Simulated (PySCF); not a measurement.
**C2H9O2Si (charge −1): density, localisation and related maps**

Input

```
{"job": {"kind": "sp", "xc": "wB97X", "basis": "ma-def2-SVP", "d3": "d3bj", "grid": 2}, "charge": -1, "multiplicity": 1}
C      2.475239     0.417555     0.231688
O      1.908837    -0.677195    -0.360082
Si     0.090826    -0.817735    -0.329899
O     -1.714284    -1.076520    -0.364740
C     -2.503717    -0.126134     0.222033
H      2.139809     1.383544    -0.221372
H      3.582150     0.390475     0.143326
H      2.240762     0.496633     1.322291
H      0.076201    -0.703024     1.197260
H     -0.058678     0.543049    -1.015879
H     -2.292637     0.006860     1.312143
H     -2.383029     0.887099    -0.235816
H     -3.578862    -0.390760     0.133895
H      0.236011    -2.118180    -1.069542
```

Command:

```sh
OMP_NUM_THREADS=1 python redox_run.py task.json out
```

Geometry: PBE0-D3(BJ)/ma-def2-SVP.

Method: DFT single point, gas phase, functional wB97X (PySCF).

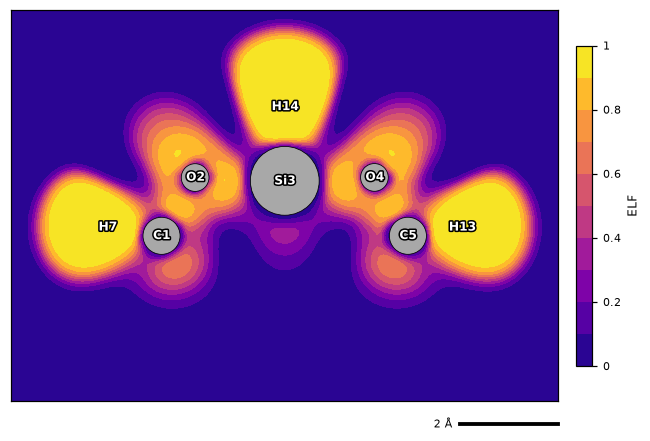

Figure 1. Electron localisation function on the plane of atoms O4, Si3 and H14. Grey discs cover the atomic cores.

Interpret the plot.

Atoms in the plane: C, O, Si and H.
C–O (1.37 Å): the ELF peaks at about 0.90 between the atoms; a shared but strongly polarised pair.
Si–O (1.82 Å): the ELF peaks at about 0.90 between the atoms (a shared but strongly polarised pair).
C–H (1.11 Å): the ELF climbs to about 1 towards the hydrogen, as it does in any bond to H (a covalent bond by its length).
Si–H (1.50 Å): the ELF climbs to about 1 towards the hydrogen.
The ELF also peaks beside O2 and O4, away from the bonds: lone-pair regions.

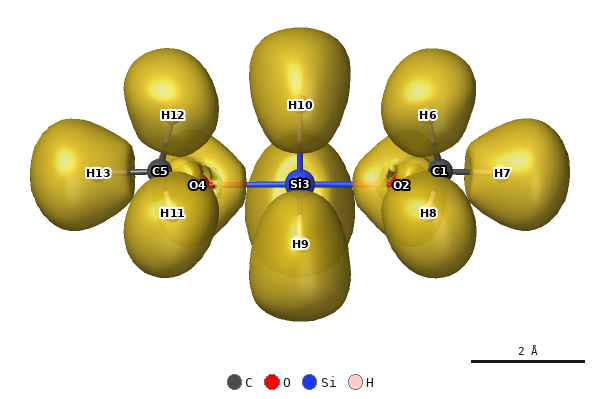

Figure 2. Isosurface of the electron localisation function at 0.75 (yellow), seen from one side. Core shells and regions of very low density are left out.

What do the ELF domains correspond to?

At this value the surface marks out nine regions around hydrogen nuclei and two regions on O in which the atom's valence shell and bonds are merged.

Cost: the PySCF run behind this (14 atoms in its input) needed 8.7 s (wall time) on one thread of Arm Neoverse V1, with a peak memory of 0.74 GiB. The host was shared, so the time is rough.
